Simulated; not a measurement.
# GeSiH6O2F: molecular dynamics (part 1 of 5)

GeSiH6O2F, multiplicity 2, computed with UKS PBE/def2-SVP.

It belongs to a series of runs on one base structure; here: dynamics from the highest image of the converged band.

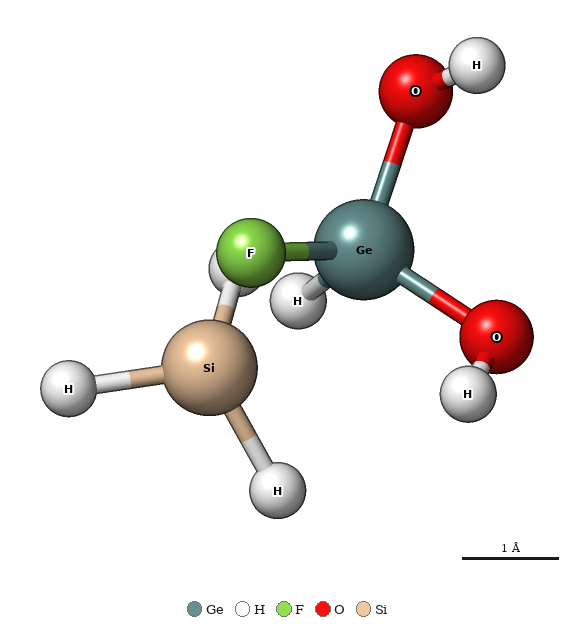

Fig. 1: The structure as given in the input (ball-and-stick view, seen at an oblique angle). Sticks mark near contacts.

## Input file
```yaml
crystal:
  periodic: [false, false, false]
  atoms:
    - { symbol: Ge, position_ang: [-0.286407, -0.093917, 0.095914] }
    - { symbol: H, position_ang: [-0.107869, -0.041794, 1.681981] }
    - { symbol: F, position_ang: [1.289828, -0.368374, -0.651745] }
    - { symbol: O, position_ang: [-0.960997, 1.467576, -0.421542] }
    - { symbol: H, position_ang: [-1.323149, 1.393026, -1.32605] }
    - { symbol: O, position_ang: [-1.326544, -1.382737, -0.583442] }
    - { symbol: H, position_ang: [-0.774922, -2.1292, -0.886725] }
    - { symbol: Si, position_ang: [0.072873, 0.108423, 3.971379] }
    - { symbol: H, position_ang: [-0.659993, -1.108553, 4.466603] }
    - { symbol: H, position_ang: [1.520302, 0.08275, 4.379429] }
    - { symbol: H, position_ang: [-0.606123, 1.376401, 4.409396] }
magnetization:
  spin_polarized: true
  initial_magnetization: 1
basis:
  gaussian: { orbitals: def2-SVP }
hamiltonian:
  xc: pbe
md:
  timestep: 0.5
  n_steps: 200
  ensemble: nve
  temperature: 100.0
  initial_velocities: maxwell_boltzmann
  seed: 5985
```

Hardware: 4 threads of Arm Neoverse V2, 24 GiB of memory available, shared host.

Launch command:
```bash
dft run input.yaml --threads 4 --pin off --max-ram 5120MiB --backend cpu --events-out ev --progress --plain --runs-dir out
```

## Output
```
Engine: dft, aarch64-unknown-linux-gnu
Functional definition: PBE
  parameter kappa = 0.804
  parameter beta = 0.06672455060314922
  exchange = pbe_x(kappa = kappa, mu = beta*pi^2/3)
  correlation = pbe_c(beta = beta)
1329 factors; their error is unknown
mean field evaluation 1: about -71258.3497 eV, gradient 5.9e1 eV
mean field evaluation 2: about -71178.1156 eV, gradient 1.4e2 eV
mean field evaluation 4: about -71269.4949 eV, gradient 1.5e1 eV
mean field evaluation 8: about -71270.1817 eV, gradient 2.4e-1 eV
mean field evaluation 16: about -71270.0971 eV, gradient 4.9e-4 eV
mean field -71270.09713048 eV, -2619.1277609381 hartree, gradient 1.1e-5 eV, S^2 0.752624; 0 other end points of the search recorded, 0 dependent functions left out
the calculation of the forces begins
reference -71270.09717044 eV, -2619.1277624067 hartree; 39, 38 occupied and 83, 84 virtual orbitals, 1329 factors
md step     0: t =     0.00 fs  T =   100.0 K  F+E_penalty+E_count = -71270.09713048 eV  E_kin = 0.116334 eV  conserved = -71269.98079648 eV  (33 SCF iters)
these checks for a lower state are left out or cut short: starts, cluster_reference, orbital_swaps, neighbouring_geometries, increment
1329 factors; their error is unknown
mean field -71270.09403196 eV, -2619.1276470697 hartree, gradient 1.4e-5 eV, S^2 0.752637; 0 other end points of the search recorded, 0 dependent functions left out
the calculation of the forces begins
reference -71270.09407200 eV, -2619.1276485413 hartree; 39, 38 occupied and 83, 84 virtual orbitals, 1329 factors
md step     1: t =     0.50 fs  T =    97.4 K  F+E_penalty+E_count = -71270.09403196 eV  E_kin = 0.113336 eV  conserved = -71269.98069603 eV  (33 SCF iters)
[... from here on the SCF iterations and repeated set-up lines of each step are left out, up to the last step ...]
md step     2: t =     1.00 fs  T =    90.5 K  F+E_penalty+E_count = -71270.08579187 eV  E_kin = 0.105297 eV  conserved = -71269.98049498 eV  (33 SCF iters)
md step     3: t =     1.50 fs  T =    81.8 K  F+E_penalty+E_count = -71270.07548398 eV  E_kin = 0.095203 eV  conserved = -71269.98028048 eV  (33 SCF iters)
md step     4: t =     2.00 fs  T =    74.2 K  F+E_penalty+E_count = -71270.06643914 eV  E_kin = 0.086311 eV  conserved = -71269.98012835 eV  (33 SCF iters)
md step     5: t =     2.50 fs  T =    69.6 K  F+E_penalty+E_count = -71270.06104521 eV  E_kin = 0.080963 eV  conserved = -71269.98008254 eV  (28 SCF iters)
md step     6: t =     3.00 fs  T =    68.7 K  F+E_penalty+E_count = -71270.06002899 eV  E_kin = 0.079876 eV  conserved = -71269.98015272 eV  (28 SCF iters)
md step     7: t =     3.50 fs  T =    70.5 K  F+E_penalty+E_count = -71270.06229425 eV  E_kin = 0.081980 eV  conserved = -71269.98031420 eV  (34 SCF iters)
md step     8: t =     4.00 fs  T =    72.9 K  F+E_penalty+E_count = -71270.06532848 eV  E_kin = 0.084819 eV  conserved = -71269.98050960 eV  (33 SCF iters)
md step     9: t =     4.50 fs  T =    73.5 K  F+E_penalty+E_count = -71270.06614538 eV  E_kin = 0.085490 eV  conserved = -71269.98065489 eV  (33 SCF iters)
md step    10: t =     5.00 fs  T =    70.4 K  F+E_penalty+E_count = -71270.06260656 eV  E_kin = 0.081939 eV  conserved = -71269.98066766 eV  (33 SCF iters)
md step    11: t =     5.50 fs  T =    63.7 K  F+E_penalty+E_count = -71270.05466943 eV  E_kin = 0.074155 eV  conserved = -71269.98051464 eV  (33 SCF iters)
md step    12: t =     6.00 fs  T =    55.5 K  F+E_penalty+E_count = -71270.04482436 eV  E_kin = 0.064567 eV  conserved = -71269.98025744 eV  (33 SCF iters)
md step    13: t =     6.50 fs  T =    49.0 K  F+E_penalty+E_count = -71270.03708245 eV  E_kin = 0.057039 eV  conserved = -71269.98004348 eV  (28 SCF iters)
md step    14: t =     7.00 fs  T =    47.0 K  F+E_penalty+E_count = -71270.03472465 eV  E_kin = 0.054711 eV  conserved = -71269.98001410 eV  (27 SCF iters)
md step    15: t =     7.50 fs  T =    49.9 K  F+E_penalty+E_count = -71270.03819507 eV  E_kin = 0.058002 eV  conserved = -71269.98019310 eV  (27 SCF iters)
md step    16: t =     8.00 fs  T =    55.3 K  F+E_penalty+E_count = -71270.04475263 eV  E_kin = 0.064288 eV  conserved = -71269.98046455 eV  (33 SCF iters)
md step    17: t =     8.50 fs  T =    59.8 K  F+E_penalty+E_count = -71270.05018893 eV  E_kin = 0.069520 eV  conserved = -71269.98066884 eV  (34 SCF iters)
md step    18: t =     9.00 fs  T =    60.7 K  F+E_penalty+E_count = -71270.05126385 eV  E_kin = 0.070557 eV  conserved = -71269.98070674 eV  (34 SCF iters)
md step    19: t =     9.50 fs  T =    57.3 K  F+E_penalty+E_count = -71270.04724357 eV  E_kin = 0.066659 eV  conserved = -71269.98058482 eV  (34 SCF iters)
md step    20: t =    10.00 fs  T =    51.2 K  F+E_penalty+E_count = -71270.03988840 eV  E_kin = 0.059510 eV  conserved = -71269.98037824 eV  (34 SCF iters)
md step    21: t =    10.50 fs  T =    44.8 K  F+E_penalty+E_count = -71270.03234672 eV  E_kin = 0.052169 eV  conserved = -71269.98017726 eV  (34 SCF iters)
md step    22: t =    11.00 fs  T =    41.0 K  F+E_penalty+E_count = -71270.02774126 eV  E_kin = 0.047688 eV  conserved = -71269.98005374 eV  (27 SCF iters)
md step    23: t =    11.50 fs  T =    41.2 K  F+E_penalty+E_count = -71270.02801413 eV  E_kin = 0.047969 eV  conserved = -71269.98004472 eV  (27 SCF iters)
md step    24: t =    12.00 fs  T =    45.7 K  F+E_penalty+E_count = -71270.03329796 eV  E_kin = 0.053142 eV  conserved = -71269.98015583 eV  (27 SCF iters)
md step    25: t =    12.50 fs  T =    52.9 K  F+E_penalty+E_count = -71270.04185687 eV  E_kin = 0.061503 eV  conserved = -71269.98035353 eV  (34 SCF iters)
md step    26: t =    13.00 fs  T =    60.2 K  F+E_penalty+E_count = -71270.05062473 eV  E_kin = 0.070053 eV  conserved = -71269.98057127 eV  (34 SCF iters)
md step    27: t =    13.50 fs  T =    64.9 K  F+E_penalty+E_count = -71270.05627529 eV  E_kin = 0.075555 eV  conserved = -71269.98072023 eV  (34 SCF iters)
md step    28: t =    14.00 fs  T =    65.2 K  F+E_penalty+E_count = -71270.05662006 eV  E_kin = 0.075901 eV  conserved = -71269.98071917 eV  (34 SCF iters)
md step    29: t =    14.50 fs  T =    61.3 K  F+E_penalty+E_count = -71270.05182859 eV  E_kin = 0.071284 eV  conserved = -71269.98054433 eV  (33 SCF iters)
md step    30: t =    15.00 fs  T =    55.4 K  F+E_penalty+E_count = -71270.04470730 eV  E_kin = 0.064435 eV  conserved = -71269.98027277 eV  (33 SCF iters)
md step    31: t =    15.50 fs  T =    51.1 K  F+E_penalty+E_count = -71270.03946760 eV  E_kin = 0.059407 eV  conserved = -71269.98006030 eV  (27 SCF iters)
md step    32: t =    16.00 fs  T =    51.0 K  F+E_penalty+E_count = -71270.03936798 eV  E_kin = 0.059328 eV  conserved = -71269.98004012 eV  (27 SCF iters)
md step    33: t =    16.50 fs  T =    55.5 K  F+E_penalty+E_count = -71270.04472819 eV  E_kin = 0.064510 eV  conserved = -71269.98021837 eV  (27 SCF iters)
md step    34: t =    17.00 fs  T =    62.2 K  F+E_penalty+E_count = -71270.05282584 eV  E_kin = 0.072354 eV  conserved = -71269.98047200 eV  (33 SCF iters)
md step    35: t =    17.50 fs  T =    68.0 K  F+E_penalty+E_count = -71270.05972839 eV  E_kin = 0.079081 eV  conserved = -71269.98064770 eV  (33 SCF iters)
md step    36: t =    18.00 fs  T =    70.4 K  F+E_penalty+E_count = -71270.06261812 eV  E_kin = 0.081953 eV  conserved = -71269.98066480 eV  (33 SCF iters)
md step    37: t =    18.50 fs  T =    69.2 K  F+E_penalty+E_count = -71270.06108258 eV  E_kin = 0.080542 eV  conserved = -71269.98054063 eV  (33 SCF iters)
md step    38: t =    19.00 fs  T =    65.8 K  F+E_penalty+E_count = -71270.05692677 eV  E_kin = 0.076576 eV  conserved = -71269.98035126 eV  (34 SCF iters)
md step    39: t =    19.50 fs  T =    62.6 K  F+E_penalty+E_count = -71270.05303504 eV  E_kin = 0.072854 eV  conserved = -71269.98018138 eV  (34 SCF iters)
md step    40: t =    20.00 fs  T =    61.8 K  F+E_penalty+E_count = -71270.05204280 eV  E_kin = 0.071949 eV  conserved = -71269.98009374 eV  (34 SCF iters)
md step    41: t =    20.50 fs  T =    64.6 K  F+E_penalty+E_count = -71270.05532365 eV  E_kin = 0.075206 eV  conserved = -71269.98011753 eV  (28 SCF iters)
md step    42: t =    21.00 fs  T =    70.7 K  F+E_penalty+E_count = -71270.06249692 eV  E_kin = 0.082248 eV  conserved = -71269.98024919 eV  (34 SCF iters)
md step    43: t =    21.50 fs  T =    78.3 K  F+E_penalty+E_count = -71270.07148653 eV  E_kin = 0.091034 eV  conserved = -71269.98045239 eV  (33 SCF iters)
md step    44: t =    22.00 fs  T =    84.6 K  F+E_penalty+E_count = -71270.07912108 eV  E_kin = 0.098461 eV  conserved = -71269.98065999 eV  (33 SCF iters)
md step    45: t =    22.50 fs  T =    87.2 K  F+E_penalty+E_count = -71270.08221539 eV  E_kin = 0.101429 eV  conserved = -71269.98078648 eV  (33 SCF iters)
md step    46: t =    23.00 fs  T =    84.4 K  F+E_penalty+E_count = -71270.07891471 eV  E_kin = 0.098156 eV  conserved = -71269.98075912 eV  (33 SCF iters)
md step    47: t =    23.50 fs  T =    76.7 K  F+E_penalty+E_count = -71270.06979415 eV  E_kin = 0.089231 eV  conserved = -71269.98056324 eV  (33 SCF iters)
md step    48: t =    24.00 fs  T =    66.8 K  F+E_penalty+E_count = -71270.05799193 eV  E_kin = 0.077709 eV  conserved = -71269.98028254 eV  (33 SCF iters)
md step    49: t =    24.50 fs  T =    58.3 K  F+E_penalty+E_count = -71270.04787551 eV  E_kin = 0.067805 eV  conserved = -71269.98007028 eV  (33 SCF iters)
md step    50: t =    25.00 fs  T =    53.9 K  F+E_penalty+E_count = -71270.04270802 eV  E_kin = 0.062656 eV  conserved = -71269.98005178 eV  (27 SCF iters)
md step    51: t =    25.50 fs  T =    53.8 K  F+E_penalty+E_count = -71270.04278945 eV  E_kin = 0.062565 eV  conserved = -71269.98022485 eV  (28 SCF iters)
md step    52: t =    26.00 fs  T =    55.9 K  F+E_penalty+E_count = -71270.04547920 eV  E_kin = 0.065014 eV  conserved = -71269.98046526 eV  (34 SCF iters)
md step    53: t =    26.50 fs  T =    57.1 K  F+E_penalty+E_count = -71270.04704464 eV  E_kin = 0.066419 eV  conserved = -71269.98062564 eV  (33 SCF iters)
md step    54: t =    27.00 fs  T =    55.2 K  F+E_penalty+E_count = -71270.04490079 eV  E_kin = 0.064269 eV  conserved = -71269.98063148 eV  (34 SCF iters)
md step    55: t =    27.50 fs  T =    50.1 K  F+E_penalty+E_count = -71270.03880720 eV  E_kin = 0.058304 eV  conserved = -71269.98050282 eV  (34 SCF iters)
md step    56: t =    28.00 fs  T =    43.3 K  F+E_penalty+E_count = -71270.03064258 eV  E_kin = 0.050329 eV  conserved = -71269.98031333 eV  (34 SCF iters)
md step    57: t =    28.50 fs  T =    37.1 K  F+E_penalty+E_count = -71270.02329414 eV  E_kin = 0.043149 eV  conserved = -71269.98014475 eV  (27 SCF iters)
md step    58: t =    29.00 fs  T =    33.8 K  F+E_penalty+E_count = -71270.01937975 eV  E_kin = 0.039324 eV  conserved = -71269.98005609 eV  (27 SCF iters)
md step    59: t =    29.50 fs  T =    34.6 K  F+E_penalty+E_count = -71270.02028531 eV  E_kin = 0.040211 eV  conserved = -71269.98007479 eV  (27 SCF iters)
md step    60: t =    30.00 fs  T =    39.1 K  F+E_penalty+E_count = -71270.02570068 eV  E_kin = 0.045502 eV  conserved = -71269.98019891 eV  (28 SCF iters)
md step    61: t =    30.50 fs  T =    45.8 K  F+E_penalty+E_count = -71270.03367545 eV  E_kin = 0.053283 eV  conserved = -71269.98039234 eV  (34 SCF iters)
md step    62: t =    31.00 fs  T =    52.1 K  F+E_penalty+E_count = -71270.04120111 eV  E_kin = 0.060610 eV  conserved = -71269.98059103 eV  (34 SCF iters)
md step    63: t =    31.50 fs  T =    55.5 K  F+E_penalty+E_count = -71270.04525057 eV  E_kin = 0.064538 eV  conserved = -71269.98071242 eV  (34 SCF iters)
md step    64: t =    32.00 fs  T =    54.5 K  F+E_penalty+E_count = -71270.04407417 eV  E_kin = 0.063390 eV  conserved = -71269.98068416 eV  (34 SCF iters)
md step    65: t =    32.50 fs  T =    49.7 K  F+E_penalty+E_count = -71270.03826450 eV  E_kin = 0.057769 eV  conserved = -71269.98049558 eV  (33 SCF iters)
md step    66: t =    33.00 fs  T =    43.5 K  F+E_penalty+E_count = -71270.03085574 eV  E_kin = 0.050626 eV  conserved = -71269.98023010 eV  (33 SCF iters)
md step    67: t =    33.50 fs  T =    39.5 K  F+E_penalty+E_count = -71270.02598424 eV  E_kin = 0.045945 eV  conserved = -71269.98003953 eV  (33 SCF iters)
md step    68: t =    34.00 fs  T =    40.0 K  F+E_penalty+E_count = -71270.02656745 eV  E_kin = 0.046518 eV  conserved = -71269.98004941 eV  (27 SCF iters)
md step    69: t =    34.50 fs  T =    44.9 K  F+E_penalty+E_count = -71270.03247027 eV  E_kin = 0.052217 eV  conserved = -71269.98025335 eV  (34 SCF iters)
md step    70: t =    35.00 fs  T =    51.6 K  F+E_penalty+E_count = -71270.04058896 eV  E_kin = 0.060068 eV  conserved = -71269.98052074 eV  (34 SCF iters)
md step    71: t =    35.50 fs  T =    56.8 K  F+E_penalty+E_count = -71270.04678455 eV  E_kin = 0.066085 eV  conserved = -71269.98069942 eV  (34 SCF iters)
md step    72: t =    36.00 fs  T =    58.0 K  F+E_penalty+E_count = -71270.04820114 eV  E_kin = 0.067489 eV  conserved = -71269.98071169 eV  (34 SCF iters)
md step    73: t =    36.50 fs  T =    55.0 K  F+E_penalty+E_count = -71270.04451196 eV  E_kin = 0.063935 eV  conserved = -71269.98057712 eV  (33 SCF iters)
md step    74: t =    37.00 fs  T =    49.3 K  F+E_penalty+E_count = -71270.03769811 eV  E_kin = 0.057326 eV  conserved = -71269.98037227 eV  (33 SCF iters)
md step    75: t =    37.50 fs  T =    43.6 K  F+E_penalty+E_count = -71270.03089729 eV  E_kin = 0.050715 eV  conserved = -71269.98018271 eV  (33 SCF iters)
md step    76: t =    38.00 fs  T =    40.4 K  F+E_penalty+E_count = -71270.02706057 eV  E_kin = 0.046987 eV  conserved = -71269.98007311 eV  (27 SCF iters)
md step    77: t =    38.50 fs  T =    41.1 K  F+E_penalty+E_count = -71270.02791038 eV  E_kin = 0.047835 eV  conserved = -71269.98007507 eV  (27 SCF iters)
md step    78: t =    39.00 fs  T =    45.7 K  F+E_penalty+E_count = -71270.03341048 eV  E_kin = 0.053221 eV  conserved = -71269.98018961 eV  (27 SCF iters)
md step    79: t =    39.50 fs  T =    52.8 K  F+E_penalty+E_count = -71270.04177976 eV  E_kin = 0.061401 eV  conserved = -71269.98037893 eV  (34 SCF iters)
md step    80: t =    40.00 fs  T =    59.7 K  F+E_penalty+E_count = -71270.05008035 eV  E_kin = 0.069503 eV  conserved = -71269.98057730 eV  (33 SCF iters)
md step    81: t =    40.50 fs  T =    64.1 K  F+E_penalty+E_count = -71270.05529328 eV  E_kin = 0.074596 eV  conserved = -71269.98069763 eV  (33 SCF iters)
md step    82: t =    41.00 fs  T =    64.5 K  F+E_penalty+E_count = -71270.05567398 eV  E_kin = 0.075006 eV  conserved = -71269.98066760 eV  (33 SCF iters)
md step    83: t =    41.50 fs  T =    61.3 K  F+E_penalty+E_count = -71270.05183414 eV  E_kin = 0.071356 eV  conserved = -71269.98047808 eV  (33 SCF iters)
md step    84: t =    42.00 fs  T =    57.2 K  F+E_penalty+E_count = -71270.04679591 eV  E_kin = 0.066575 eV  conserved = -71269.98022042 eV  (33 SCF iters)
md step    85: t =    42.50 fs  T =    55.4 K  F+E_penalty+E_count = -71270.04454378 eV  E_kin = 0.064492 eV  conserved = -71269.98005213 eV  (33 SCF iters)
md step    86: t =    43.00 fs  T =    58.1 K  F+E_penalty+E_count = -71270.04763563 eV  E_kin = 0.067545 eV  conserved = -71269.98009097 eV  (32 SCF iters)
md step    87: t =    43.50 fs  T =    64.6 K  F+E_penalty+E_count = -71270.05545734 eV  E_kin = 0.075139 eV  conserved = -71269.98031844 eV  (33 SCF iters)
md step    88: t =    44.00 fs  T =    72.1 K  F+E_penalty+E_count = -71270.06449971 eV  E_kin = 0.083906 eV  conserved = -71269.98059408 eV  (33 SCF iters)
md step    89: t =    44.50 fs  T =    77.1 K  F+E_penalty+E_count = -71270.07045298 eV  E_kin = 0.089687 eV  conserved = -71269.98076614 eV  (33 SCF iters)
md step    90: t =    45.00 fs  T =    77.2 K  F+E_penalty+E_count = -71270.07053374 eV  E_kin = 0.089771 eV  conserved = -71269.98076256 eV  (33 SCF iters)
md step    91: t =    45.50 fs  T =    72.2 K  F+E_penalty+E_count = -71270.06462692 eV  E_kin = 0.084014 eV  conserved = -71269.98061276 eV  (33 SCF iters)
md step    92: t =    46.00 fs  T =    64.1 K  F+E_penalty+E_count = -71270.05493203 eV  E_kin = 0.074534 eV  conserved = -71269.98039784 eV  (33 SCF iters)
md step    93: t =    46.50 fs  T =    55.5 K  F+E_penalty+E_count = -71270.04474137 eV  E_kin = 0.064538 eV  conserved = -71269.98020335 eV  (33 SCF iters)
md step    94: t =    47.00 fs  T =    49.0 K  F+E_penalty+E_count = -71270.03708920 eV  E_kin = 0.056999 eV  conserved = -71269.98009069 eV  (27 SCF iters)
md step    95: t =    47.50 fs  T =    46.1 K  F+E_penalty+E_count = -71270.03374489 eV  E_kin = 0.053655 eV  conserved = -71269.98008980 eV  (28 SCF iters)
md step    96: t =    48.00 fs  T =    46.9 K  F+E_penalty+E_count = -71270.03472362 eV  E_kin = 0.054527 eV  conserved = -71269.98019665 eV  (28 SCF iters)
md step    97: t =    48.50 fs  T =    49.8 K  F+E_penalty+E_count = -71270.03835621 eV  E_kin = 0.057983 eV  conserved = -71269.98037317 eV  (35 SCF iters)
md step    98: t =    49.00 fs  T =    52.7 K  F+E_penalty+E_count = -71270.04191261 eV  E_kin = 0.061362 eV  conserved = -71269.98055072 eV  (34 SCF iters)
md step    99: t =    49.50 fs  T =    53.4 K  F+E_penalty+E_count = -71270.04270857 eV  E_kin = 0.062065 eV  conserved = -71269.98064361 eV  (34 SCF iters)
md step   100: t =    50.00 fs  T =    50.6 K  F+E_penalty+E_count = -71270.03943823 eV  E_kin = 0.058853 eV  conserved = -71269.98058483 eV  (34 SCF iters)
md step   101: t =    50.50 fs  T =    45.4 K  F+E_penalty+E_count = -71270.03315806 eV  E_kin = 0.052781 eV  conserved = -71269.98037731 eV  (34 SCF iters)
md step   102: t =    51.00 fs  T =    40.4 K  F+E_penalty+E_count = -71270.02716269 eV  E_kin = 0.047040 eV  conserved = -71269.98012308 eV  (35 SCF iters)
md step   103: t =    51.50 fs  T =    39.0 K  F+E_penalty+E_count = -71270.02537935 eV  E_kin = 0.045399 eV  conserved = -71269.97998014 eV  (28 SCF iters)
md step   104: t =    52.00 fs  T =    42.9 K  F+E_penalty+E_count = -71270.02998240 eV  E_kin = 0.049930 eV  conserved = -71269.98005248 eV  (27 SCF iters)
md step   105: t =    52.50 fs  T =    51.2 K  F+E_penalty+E_count = -71270.03985923 eV  E_kin = 0.059556 eV  conserved = -71269.98030317 eV  (34 SCF iters)
md step   106: t =    53.00 fs  T =    60.7 K  F+E_penalty+E_count = -71270.05115716 eV  E_kin = 0.070573 eV  conserved = -71269.98058457 eV  (34 SCF iters)
md step   107: t =    53.50 fs  T =    67.7 K  F+E_penalty+E_count = -71270.05948898 eV  E_kin = 0.078738 eV  conserved = -71269.98075051 eV  (34 SCF iters)
md step   108: t =    54.00 fs  T =    70.0 K  F+E_penalty+E_count = -71270.06216987 eV  E_kin = 0.081425 eV  conserved = -71269.98074451 eV  (34 SCF iters)
md step   109: t =    54.50 fs  T =    67.5 K  F+E_penalty+E_count = -71270.05916759 eV  E_kin = 0.078567 eV  conserved = -71269.98060039 eV  (34 SCF iters)
md step   110: t =    55.00 fs  T =    62.1 K  F+E_penalty+E_count = -71270.05263420 eV  E_kin = 0.072235 eV  conserved = -71269.98039927 eV  (34 SCF iters)
md step   111: t =    55.50 fs  T =    56.3 K  F+E_penalty+E_count = -71270.04566465 eV  E_kin = 0.065438 eV  conserved = -71269.98022630 eV  (34 SCF iters)
```

The PBE/def2-SVP dynamics run behind this (11 atoms in its input) took 6.8 min of wall time on 4 threads of Arm Neoverse V2. The machine was shared, and the program was a development build.
